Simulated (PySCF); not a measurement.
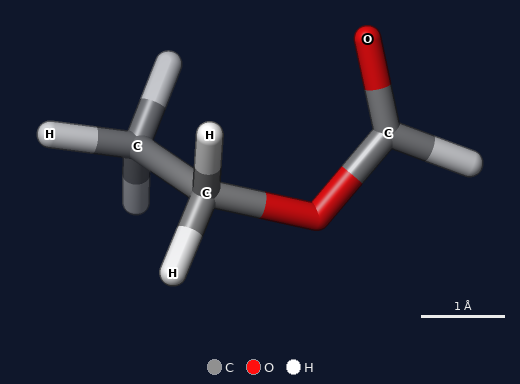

The structure (stick view, seen at a tilt).

Spin–spin coupling calculation of C3H6O2

System: C3H6O2.
Method: B3LYP/pcJ-1 indirect spin-spin coupling, non-relativistic, gas phase (PySCF 2.14.0).

The geometry comes from this level: PBE0-D3(BJ)/def2-SVP.

The input
```
{"job": {"xc": "B3LYP", "basis": "pcJ-1", "kind": "j"}, "charge": 0, "multiplicity": 1}
C     -1.318402     0.351452    -0.000126
C     -0.249356    -0.598701    -0.488147
O      1.004650     0.065429    -0.677235
C      1.758262     0.241949     0.402967
O      1.484940    -0.103884     1.516836
H     -1.425282     1.206478    -0.683959
H     -2.286304    -0.169086     0.054232
H     -1.075690     0.726347     1.004049
H     -0.497949    -1.010914    -1.475684
H     -0.108527    -1.429171     0.220249
H      2.695449     0.760891     0.111475
```

The first line tells a small driver script what to run in PySCF; the rest is the geometry in Å.

Launch command:
```bash
OMP_NUM_THREADS=1 python <driver script> task.json out
```

What the program printed
```
coarse grid: 9152 points
cycle   1  E = -268.1801698332  dE =  6.430e-01  |g| = 9.333e-01  |ddm| = 2.536e+00
cycle   2  E = -267.7557315837  dE =  4.244e-01  |g| = 1.775e+00  |ddm| = 1.599e+00
cycle   3  E = -268.3177791117  dE = -5.620e-01  |g| = 3.216e-01  |ddm| = 1.219e+00
cycle   4  E = -268.3351279330  dE = -1.735e-02  |g| = 1.117e-01  |ddm| = 2.401e-01
cycle   5  E = -268.3370433489  dE = -1.915e-03  |g| = 2.513e-02  |ddm| = 5.901e-02
cycle   6  E = -268.3371713232  dE = -1.280e-04  |g| = 6.671e-03  |ddm| = 1.739e-02
cycle   7  E = -268.3371804729  dE = -9.150e-06  |g| = 1.207e-03  |ddm| = 4.550e-03
final grid: 88272 points
cycle   8  E = -268.3968690934  dE = -1.317e-04  |g| = 6.903e-03  |ddm| = 1.550e-02
cycle   9  E = -268.3968595282  dE =  9.565e-06  |g| = 9.585e-03  |ddm| = 9.035e-03
cycle  10  E = -268.3968770391  dE = -1.751e-05  |g| = 1.820e-03  |ddm| = 5.872e-03
cycle  11  E = -268.3968774513  dE = -4.122e-07  |g| = 9.742e-04  |ddm| = 1.424e-03
cycle  12  E = -268.3968776117  dE = -1.604e-07  |g| = 2.459e-04  |ddm| = 5.800e-04
cycle  13  E = -268.3968776228  dE = -1.111e-08  |g| = 2.113e-05  |ddm| = 1.478e-04
cycle  14  E = -268.3968776229  dE = -7.572e-11  |g| = 7.656e-06  |ddm| = 1.877e-05
```

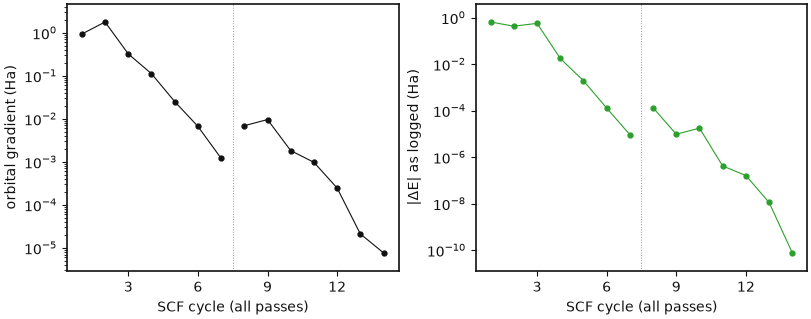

Convergence of the self-consistent field: orbital gradient and size of the energy change against the SCF cycle. The dotted line marks the change from a coarse to the final integration grid. The first 7 cycles use a coarse grid, the final grid takes over at cycle 8, and the field converges after 14 cycles in all.

```
converged SCF energy = -268.3968776229

Indirect spin-spin couplings (Hz)
  i      j    bonds     total        FC       PSO       DSO        SD
  0 C    1 C    1     39.362    39.922    -0.760     0.200         -
  0 C    2 O    2     -0.944    -1.088     0.146    -0.001         -
  0 C    3 C    3      0.278     0.303    -0.001    -0.024         -
  0 C    4 O    4     -0.151    -0.308     0.155     0.002         -
  0 C    5 H    1    134.896   133.119     1.137     0.640         -
  0 C    6 H    1    130.266   128.408     1.252     0.605         -
  0 C    7 H    1    138.000   136.325     1.009     0.667         -
  0 C    8 H    2     -1.920    -1.819     0.130    -0.231         -
  0 C    9 H    2     -1.943    -1.876     0.114    -0.181         -
  0 C   10 H    4     -0.284    -0.262     0.337    -0.359         -
  1 C    2 O    1     21.721    22.763    -0.910    -0.132         -
  1 C    3 C    2     -2.915    -2.601    -0.279    -0.036         -
  1 C    4 O    3     -1.805    -2.124     0.318     0.001         -
  1 C    5 H    2     -6.194    -6.102     0.047    -0.139         -
  1 C    6 H    2      2.002     1.970     0.146    -0.114         -
  1 C    7 H    2     -6.346    -6.238    -0.002    -0.105         -
  1 C    8 H    1    152.778   151.863    -0.012     0.927         -
  1 C    9 H    1    151.195   150.314    -0.117     0.998         -
  1 C   10 H    3      5.230     5.328     0.535    -0.633         -
  2 O    3 C    1     39.330    31.664     7.815    -0.149         -
  2 O    5 H    3     -1.452    -1.319    -0.098    -0.036         -
  2 O    6 H    3     -7.499    -7.607    -0.139     0.247         -
  2 O    7 H    3     -1.157    -1.094    -0.092     0.030         -
  2 O    8 H    2    -14.443   -14.032    -0.425     0.015         -
  2 O    9 H    2     -1.689    -1.089    -0.690     0.089         -
  2 O   10 H    2    -44.315   -45.151     0.731     0.105         -
  3 C    4 O    1     30.180    16.597    13.665    -0.083         -
  3 C    5 H    4     -0.177    -0.153     0.147    -0.171         -
  3 C    6 H    4     -0.409    -0.328     0.292    -0.373         -
  3 C    7 H    4     -0.201    -0.088    -0.226     0.113         -
  3 C    8 H    3      8.532     8.628     0.484    -0.580         -
  3 C    9 H    3      4.043     4.420    -0.411     0.034         -
  3 C   10 H    1    230.536   230.093    -0.792     1.234         -
  4 O    7 H    5     -0.243    -0.179     0.106    -0.170         -
  4 O   10 H    2     -9.285   -10.836     1.128     0.422         -
  5 H    6 H    2    -14.955   -15.041     2.668    -2.583         -
  5 H    7 H    2    -12.232   -12.331     2.551    -2.452         -
  5 H    8 H    3      4.751     4.859     0.481    -0.589         -
  5 H    9 H    3     15.516    15.637     2.691    -2.812         -
  6 H    7 H    2    -15.276   -15.368     2.574    -2.482         -
  6 H    8 H    3      2.765     2.861     0.405    -0.501         -
  6 H    9 H    3      1.953     2.027     0.404    -0.478         -
  6 H   10 H    5      1.214     1.324     1.552    -1.661         -
  7 H    8 H    3     16.286    16.422     2.712    -2.848         -
  7 H    9 H    3      5.874     5.973     0.127    -0.225         -
  7 H   10 H    5      0.228     0.350     0.971    -1.093         -
  8 H    9 H    2    -11.813   -11.862     2.137    -2.088         -
  8 H   10 H    4     -0.226    -0.121     1.923    -2.028         -
  9 H   10 H    4     -1.442    -1.221     1.889    -2.110         -
```

Results in brief

- outcome: converged
- total energy: −268.396878 hartree
- HOMO: −7.96 eV
- LUMO: −0.11 eV
- dipole moment: 1.94 D
- hardware: 1 CPU thread, shared host
- wall time: 14 s
- peak memory: 0.82 GiB

Hardware used: one thread of Arm Neoverse V2. The machine was shared with other jobs.
